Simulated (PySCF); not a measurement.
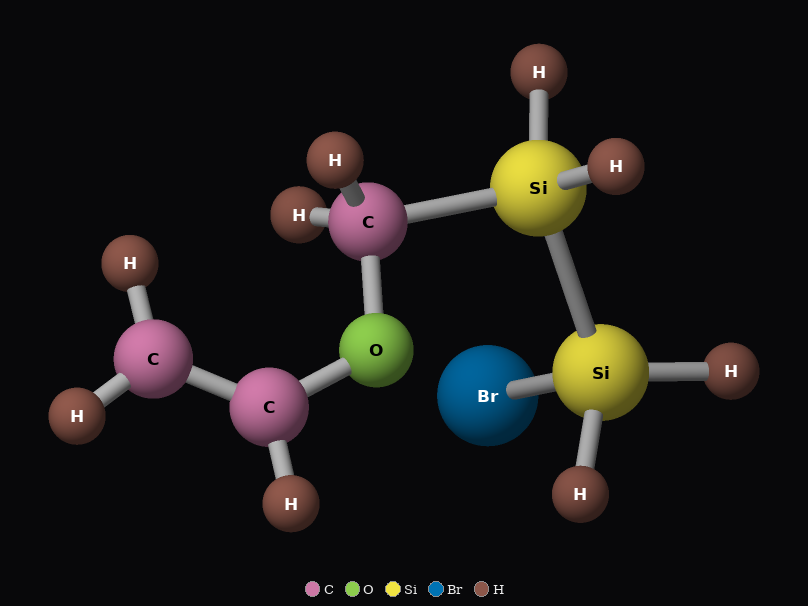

Ball-and-stick drawing of a structure.

The geometry was computed by an optimisation with GFN2-xTB. No frequency run is at hand to confirm it as a minimum.

Count the atoms of each element.

C3H9BrOSi2, 16 atoms: 3 carbon, 9 hydrogen, 1 bromine, 1 oxygen and 2 silicon.

What is the point group of this geometry?

C1.

Describe its rings.

It has no ring.

The parts below concern this one geometry. Atoms keep their numbers from picture to picture.

**Geometry**

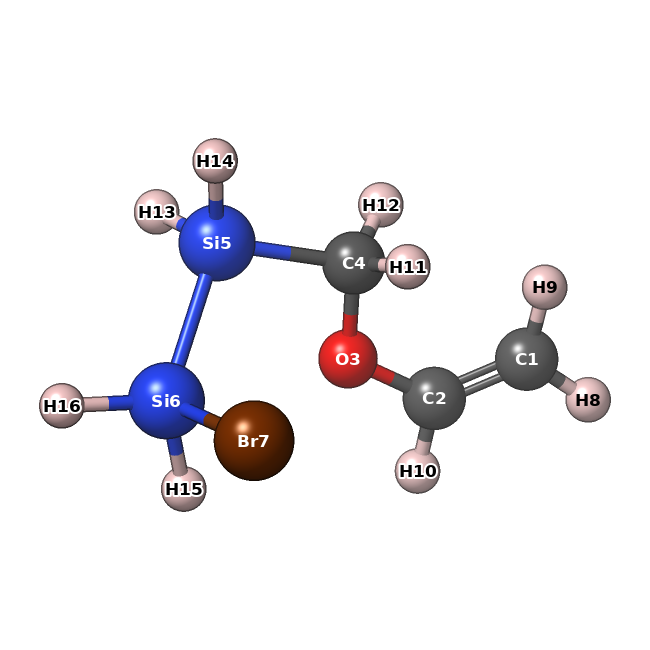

Numbered structure. No frequency run is at hand to confirm it as a minimum.

List the bonds and their lengths.

| bond | length (Å) | order |
| --- | --- | --- |
| C1–C2 | 1.322 | double |
| C1–H8 | 1.073 | single |
| C1–H9 | 1.075 | single |
| C2–O3 | 1.356 | single |
| C2–H10 | 1.082 | single |
| O3–C4 | 1.423 | single |
| C4–Si5 | 1.908 | single |
| C4–H11 | 1.096 | single |
| C4–H12 | 1.095 | single |
| Si5–Si6 | 2.313 | single |
| Si5–H13 | 1.466 | single |
| Si5–H14 | 1.467 | single |
| Si6–Br7 | 2.236 | single |
| Si6–H15 | 1.459 | single |
| Si6–H16 | 1.464 | single |

**Dipole moment**

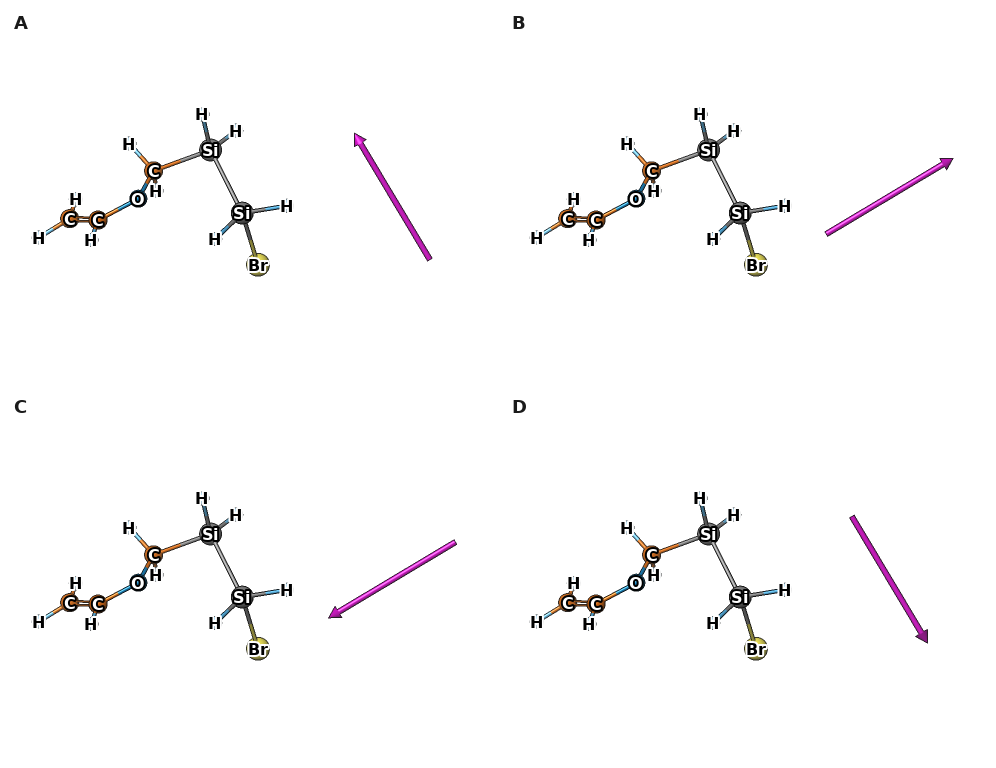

The same molecule four times, each with an arrow. No frequency run is at hand to confirm it as a minimum. Properties computed with B3LYP/pcJ-1 (pcSseg-1 on Br), gas phase (PySCF 2.14.0).

Which arrow points along the dipole moment, from the negative to the positive end?

A. The dipole moment is 2.15 D.

**Spin–spin coupling**

No frequency run is at hand to confirm it as a minimum. Method: B3LYP/pcJ-1 (pcSseg-1 on Br) indirect spin-spin coupling, non-relativistic, gas phase (PySCF 2.14.0). Isotopes: 13C, 1H, 17O, 29Si.

Give the spin–spin coupling constants of these pairs, with the number of bonds between them: Si6/H16, O3/Si5, Si5/H11, Si6/H14, O3/Si6.

| pair | bonds apart | J (Hz) |
| --- | --- | --- |
| Si6, H16 | 1 | −213.6 |
| O3, Si5 | 2 | 17.0 |
| Si5, H11 | 2 | 1.2 |
| Si6, H14 | 2 | −10.8 |
| O3, Si6 | 3 | 5.2 |

**Quadrupole coupling**

No frequency run is at hand to confirm it as a minimum. Electric field gradients from the ground-state density, B3LYP/pcJ-1 (pcSseg-1 on Br) (PySCF 2.14.0), non-relativistic apart from any core potentials.

Give the largest field-gradient component, the quadrupole coupling constant and the asymmetry for 17O at O3 (Q = −25.6 mb), 79Br at Br7 (Q = 313 mb).

```tsv
atom	V_zz (a.u.)	e²qQ/h (MHz)	η
O3	1.843	−11.09	0.64
Br7	4.821	354.6	0.06
```

The geometry is semi-empirical. Around Br, Si such bond lengths and angles can be off by a tenth of an ångström or more and by several degrees, and values that hang on the shape move with them.

Time and hardware: the PySCF run behind this (16 atoms in its input) took 3.9 min of wall time on one thread (processor not recorded).
